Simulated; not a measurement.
## C₃BrN: a changed input and its effect

System: C₃BrN (5 atoms in the cell).
Method of run A: DFT PBE, scalar-relativistic, plane waves, PAW, spin-polarised.

The structure was made by swapping elements on the sites of another compound; it need not be a known phase. Text and figures count atoms from 1; the logs count them from 0 in places.

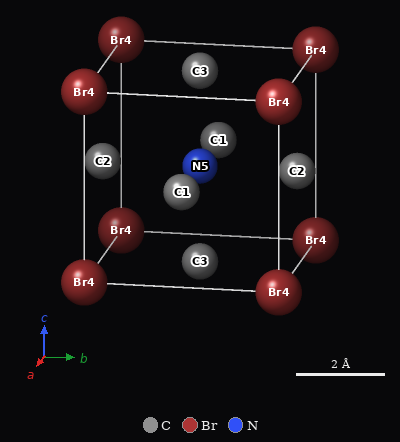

Fig. 1: The structure as given in the input (ball-and-stick view of the cell of the calculation, seen slightly off an axis; atoms are numbered from 1 in the order of the input). An atom can appear more than once, as a periodic image.

### The input, run A
```yaml
crystal:
  lattice:
    - [4.521829495, 0.0, 0.0]
    - [0.0, 4.521829495, 0.0]
    - [0.0, 0.0, 4.521829495]
  atoms:
    - { symbol: C, position: [0.0, 0.5, 0.5], spin: 1.0 }
    - { symbol: C, position: [0.5, 0.0, 0.5], spin: 1.0 }
    - { symbol: C, position: [0.5, 0.5, 0.0], spin: 1.0 }
    - { symbol: Br, position: [0.0, 0.0, 0.0] }
    - { symbol: "N", position: [0.5, 0.5, 0.5], spin: 1.0 }
basis:
  ecutwfc: 420
kpoints:
  mp_grid: { grid: [4, 4, 4] }
hamiltonian:
  xc: pbe
scf:
  occupations: { method: gaussian, width: 0.1 }
  lower_state_search: "off"
output:
  forces: true
  stress: true
  eigenvalues: true
  populations: true
magnetization:
  spin_polarized: true
```

Command:
```bash
dft run input.yaml --threads 1 --pin off --max-ram 2560MiB --backend cpu --events-out ev --progress --plain --runs-dir out
```

Hardware: 1 thread of Intel Xeon (Granite Rapids), 16 GiB of memory available, shared host.

### Output, shortened to warnings, some set-up lines, iterations and results (run A)
```
Basis set: ecut = 420 eV, 1839 PW (Γ), exchange–correlation on 64×64×64 points (8 copies of the dense FFT grid, shifted against one another)
Symmetry: 48 space group operations
k-points: 10 of 64
[...]
SCF iter   1: F=—  HF=-3898.046174 eV  |F-HF|=—  |Δ(HF+E_count)|=         —  Δρ=4.77e-2 (↑3.38e-2 ↓4.77e-2)  dr2=6.67e0  dr2_m=5.31e-1  M=2.026 μB ∫|m|=2.181 μB  β_m=0.30  …
SCF iter   2: F=—  HF=-3897.737367 eV  |F-HF|=—  |Δ(HF+E_count)|=   3.09e-1  Δρ=2.33e-2 (↑2.33e-2 ↓1.43e-2)  dr2=7.80e-1  dr2_m=1.16e-1  M=2.698 μB ∫|m|=2.770 μB  β_m=0.30  …
SCF iter   3: F=—  HF=-3897.712828 eV  |F-HF|=—  |Δ(HF+E_count)|=   2.45e-2  Δρ=1.18e-2 (↑1.18e-2 ↓8.24e-3)  dr2=9.02e-2  dr2_m=5.77e-2  M=2.626 μB ∫|m|=2.733 μB  β_m=0.30  …
SCF iter   4: F=—  HF=-3897.734213 eV  |F-HF|=—  |Δ(HF+E_count)|=   2.14e-2  Δρ=7.11e-3 (↑6.56e-3 ↓7.11e-3)  dr2=7.18e-2  dr2_m=3.06e-2  M=2.618 μB ∫|m|=2.751 μB  β_m=1.00  …
SCF iter   5: F=—  HF=-3897.778066 eV  |F-HF|=—  |Δ(HF+E_count)|=   4.39e-2  Δρ=3.27e-3 (↑2.74e-3 ↓3.27e-3)  dr2=2.67e-2  dr2_m=1.80e-3  M=2.645 μB ∫|m|=2.775 μB  β_m=1.00  …
[... 7 lines ...]
SCF iter  13: F=—  HF=-3897.781807 eV  |F-HF|=—  |Δ(HF+E_count)|=   9.57e-5  Δρ=5.30e-5 (↑5.30e-5 ↓3.49e-5)  dr2=1.55e-6  dr2_m=1.48e-6  M=2.729 μB ∫|m|=2.893 μB  β_m=0.82  …
SCF iter  14: F=-3897.781810 eV  HF=-3897.781810 eV  |F-HF|=1.54e-8  |Δ(HF+E_count)|=   3.01e-6  Δρ=7.12e-6 (↑7.12e-6 ↓5.82e-6)  dr2=2.59e-8  dr2_m=3.23e-8  M=2.733 μB …
SCF iter  15: F=-3897.781810 eV  HF=-3897.781810 eV  |F-HF|=3.38e-9  |Δ(HF+E_count)|=   5.84e-8  Δρ=5.19e-6 (↑5.19e-6 ↓2.81e-6)  dr2=1.07e-8  dr2_m=1.31e-8  M=2.733 μB …
SCF iter  16: F=-3897.781810 eV  HF=-3897.781810 eV  |F-HF|=6.00e-10  |Δ(HF+E_count)|=   2.60e-8  Δρ=1.09e-6 (↑1.09e-6 ↓9.82e-7)  dr2=9.64e-11  dr2_m=8.82e-10  M=2.733 μB …
SCF 1 converged in 16 iterations: F = -3897.781810 eV  dr2 = 9.64e-11
SCF converged after 16 iterations
Magnetization: 2.7333 μB (13.3666 up, 10.6334 down)
Absolute magnetization: 2.8959 μB (∫|ρ↑−ρ↓|, with the PAW one-centre terms)
Spin contamination: 0.0519 ħ² per cell (⟨S²⟩ above its minimum at these occupations)
Per-site moments (μB) at R_I (Å): [(0.5311050255026836, 0.9326273333437501), (0.5311050255026829, 0.9326273333437501), (0.5311050255026828, 0.9326273333437501), (-0.06807214948575668, 1.318934223454585), (0.4994320275614484, 0.9326273333437501)]
Free energy (F): -3897.781810 eV
Harris-Foulkes:  -3897.781810 eV  (|F-HF|=6.00e-10)
Internal energy: -3897.766520 eV  (E = F + TS)
E sigma→0 (E₀):  -3897.774165 eV
Entropy (-TS):   -0.015290 eV (-3.058 meV/atom)
Fermi energy:    2.058986 eV
--- Per-component energies (eV) ---
  E_band       = -85.635442
  E_kinetic    = 452.673435
  E_local      = -710.016074  (includes V_loc(G=0)·N_el)
  E_nonlocal   = 203.952488
  E_hartree    = 167.045679
  E_xc         = -445.215916
  E_vxc        = -326.928234  (∫ρ·V_xc dr)
  E_paw        = -2662.479149  (= ΣΔE_a)
  E_vpaw       = -39.408500  (= ΣTr[D̂ρ^β])
  E_aug_tail   = 0.000074  (compensation charges beyond the density's cutoff)
  E_ewald      = -903.727057
  E_smearing   = -0.015290  (= −TS)
  E_closure    = -0.000000  (closes the sum)
  Σ components = -3897.781810   (vs F -3897.781810, Δ=0.00e0)
--- Forces (eV/Å), atoms counted from 1 ---
  atom   1  C      0.00000000     0.00000000    -0.00000000
  atom   2  C      0.00000000    -0.00000000    -0.00000000
  atom   3  C      0.00000000    -0.00000000     0.00000000
  atom   4  Br    -0.00000000     0.00000000    -0.00000000
  atom   5  N      0.00000000    -0.00000000     0.00000000
  max |Σ_I F_I| component: 3.38e-29 eV/Å
--- Stress (GPa, compression-positive) ---
      -16.240052       0.000000       0.000000
        0.000000     -16.240052       0.000000
        0.000000       0.000000     -16.240052
  P = ⅓ Tr σ = -16.2401 GPa (-162.401 kbar)
--- Löwdin populations: 5 sites ---
  site symbol       q [e]    m [muB]
     0      C      3.9624     0.7562
     1      C      3.9624     0.7562
     2      C      3.9624     0.7562
     3     Br      6.9147    -0.1021
     4      N      5.1586     0.5545
  spilling = 0.001649 (of n_electrons = 24.000000)
```

The input of run B differs as follows (lines with − go, lines with + come):
```diff
-    - { symbol: C, position: [0.0, 0.5, 0.5], spin: 1.0 }
-    - { symbol: C, position: [0.5, 0.0, 0.5], spin: 1.0 }
-    - { symbol: C, position: [0.5, 0.5, 0.0], spin: 1.0 }
+    - { symbol: C, position: [0.0, 0.5, 0.5] }
+    - { symbol: C, position: [0.5, 0.0, 0.5] }
+    - { symbol: C, position: [0.5, 0.5, 0.0] }
-    - { symbol: "N", position: [0.5, 0.5, 0.5], spin: 1.0 }
+    - { symbol: "N", position: [0.5, 0.5, 0.5] }
-  populations: true
-magnetization:
-  spin_polarized: true
```

Predict how the results change.

With the same functional and potentials, run B lies 56.3 meV per atom higher. The pressure goes from −16.24 to −16.94 GPa. The SCF takes 6 iterations against 16.

### Output, shortened to warnings, some set-up lines, iterations and results (run B)
```
Basis set: ecut = 420 eV, 1839 PW (Γ), exchange–correlation on 64×64×64 points (8 copies of the dense FFT grid, shifted against one another)
Symmetry: 48 space group operations
k-points: 10 of 64
Initial density: superposition of atomic densities (neutral atoms: chi_scale 0, normalization atom), corrected by the library's trained network
[...]
SCF iter   1: F=—  HF=-3897.514131 eV  |F-HF|=—  |Δ(HF+E_count)|=         —  Δρ=8.39e-3  dr2=1.40e-1  ethr=1.77e-3  ⟨swp⟩=6.1  Hψ=750  notcnv=0
SCF iter   2: F=—  HF=-3897.503236 eV  |F-HF|=—  |Δ(HF+E_count)|=   1.09e-2  Δρ=3.34e-3  dr2=2.73e-2  ethr=5.82e-4  ⟨swp⟩=1.2  Hψ=252  notcnv=0
SCF iter   3: F=—  HF=-3897.500337 eV  |F-HF|=—  |Δ(HF+E_count)|=   2.90e-3  Δρ=6.02e-4  dr2=9.18e-4  ethr=1.14e-4  ⟨swp⟩=1.6  Hψ=198  notcnv=0
SCF iter   4: F=—  HF=-3897.500201 eV  |F-HF|=—  |Δ(HF+E_count)|=   1.36e-4  Δρ=1.29e-4  dr2=4.11e-5  ethr=3.82e-6  ⟨swp⟩=2.0  Hψ=213  notcnv=0
SCF iter   5: F=—  HF=-3897.500259 eV  |F-HF|=—  |Δ(HF+E_count)|=   5.79e-5  Δρ=5.22e-5  dr2=3.61e-6  ethr=1.71e-7  ⟨swp⟩=2.1  Hψ=253  notcnv=0
SCF iter   6: F=-3897.500260 eV  HF=-3897.500260 eV  |F-HF|=9.60e-9  |Δ(HF+E_count)|=   3.82e-7  Δρ=7.35e-6  dr2=5.43e-8  ethr=4.17e-10  ⟨swp⟩=5.1  Hψ=945  notcnv=0
SCF 1 converged in 6 iterations: F = -3897.500260 eV  dr2 = 5.43e-8
SCF converged after 6 iterations
Free energy (F): -3897.500260 eV
Harris-Foulkes:  -3897.500260 eV  (|F-HF|=9.60e-9)
Internal energy: -3897.446704 eV  (E = F + TS)
E sigma→0 (E₀):  -3897.473482 eV
Entropy (-TS):   -0.053556 eV (-10.711 meV/atom)
Fermi energy:    2.194000 eV
--- Per-component energies (eV) ---
  E_band       = -85.145974
  E_kinetic    = 449.957316
  E_local      = -708.026286  (includes V_loc(G=0)·N_el)
  E_nonlocal   = 203.971891
  E_hartree    = 166.736351
  E_xc         = -444.273620
  E_vxc        = -325.723117  (∫ρ·V_xc dr)
  E_paw        = -2662.085370  (= ΣΔE_a)
  E_vpaw       = -38.799182  (= ΣTr[D̂ρ^β])
  E_aug_tail   = 0.000073  (compensation charges beyond the density's cutoff)
  E_ewald      = -903.727057
  E_smearing   = -0.053556  (= −TS)
  E_closure    = -0.000000  (closes the sum)
  Σ components = -3897.500260   (vs F -3897.500260, Δ=0.00e0)
--- Forces (eV/Å), atoms counted from 1 ---
  atom   1  C      0.00000000    -0.00000000     0.00000000
  atom   2  C      0.00000000    -0.00000000     0.00000000
  atom   3  C      0.00000000    -0.00000000     0.00000000
  atom   4  Br    -0.00000000    -0.00000000     0.00000000
  atom   5  N      0.00000000    -0.00000000    -0.00000000
  max |Σ_I F_I| component: 9.47e-30 eV/Å
--- Stress (GPa, compression-positive) ---
      -16.942016       0.000000       0.000000
        0.000000     -16.942016       0.000000
        0.000000       0.000000     -16.942016
  P = ⅓ Tr σ = -16.9420 GPa (-169.420 kbar)
```

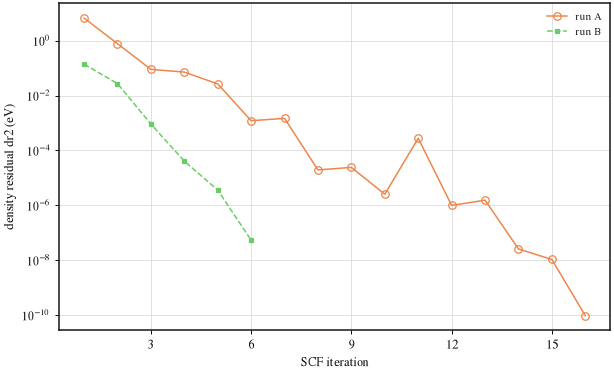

Fig. 2: Convergence of the two runs: density residual dr2 against the SCF iteration. Run A takes 16 iterations in all, and run B takes 6.

### The two runs side by side

| quantity | run A | run B |
| --- | --- | --- |
| outcome | converged | converged |
| free energy per atom (eV) | −779.5564 | −779.5001 |
| energy per atom, smearing taken to zero (eV) | −779.5548 | −779.4947 |
| gap on the mesh (eV) | 0.00 | 0.00 |
| net moment of the cell (μB) | 2.73 | – |
| absolute moment of the cell (μB) | 2.90 | – |
| pressure (GPa) | −16.24 | −16.94 |
| largest force (eV/Å) | 0.000 | 0.000 |
| SCF iterations | 16 | 6 |
| irreducible k-points | 10 | 10 |
| plane waves at Γ | 1839 | 1839 |
| wall time (shared host) | 2.4 s | 0.72 s |

For run A: The cell is under a tension of 16.2 GPa at this level, so it is not at its equilibrium volume. For run B: The cell is under a tension of 16.9 GPa at this level, so it is not at its equilibrium volume.
